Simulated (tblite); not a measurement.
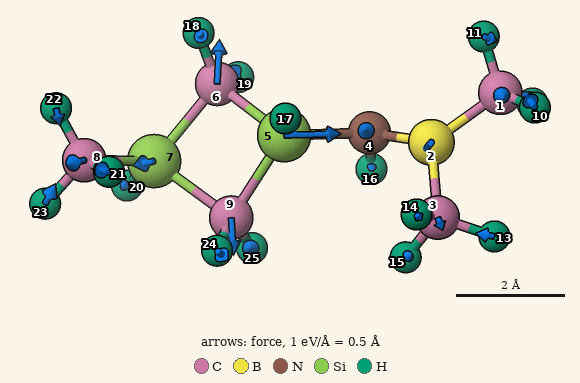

Starting geometry of C5H16BNSi2 with the computed forces as blue arrows. Style: ball-and-stick. Shown at a tilt.

Level of theory: tblite, GFN2-xTB geometry optimisation, gas phase. 

**What follows when this structure is relaxed?**

It isn't relaxed: the largest force vector, on a Si atom, is 2.26 eV/Å. The final displacements have little in common with the starting forces (cosine between the two patterns 0.12). An H atom moves most after the best rigid fit: 1.96 Å. By element the largest moves are H 1.96 Å, C 0.92 Å, N 0.73 Å, Si 0.47 Å, B 0.15 Å. Some distances before and after: B–N 1.515 → 1.402 Å, C–Si 1.857 → 1.917 Å, N–Si 1.789 → 1.741 Å, C–H 1.125 → 1.086 Å. Bond angles that change, for instance: B–N–Si 112.3° → 129.6°, H–C–H 115.0° → 106.7°, H–C–H 113.0° → 106.6°. Among other motions, torsion angles change about B–C by about 45°, C–Si by about 30°. The energy falls by 35.7 kcal/mol in 195 geometry steps. The run took 4.1 s on 1 thread of Arm Neoverse N1, on a shared host.
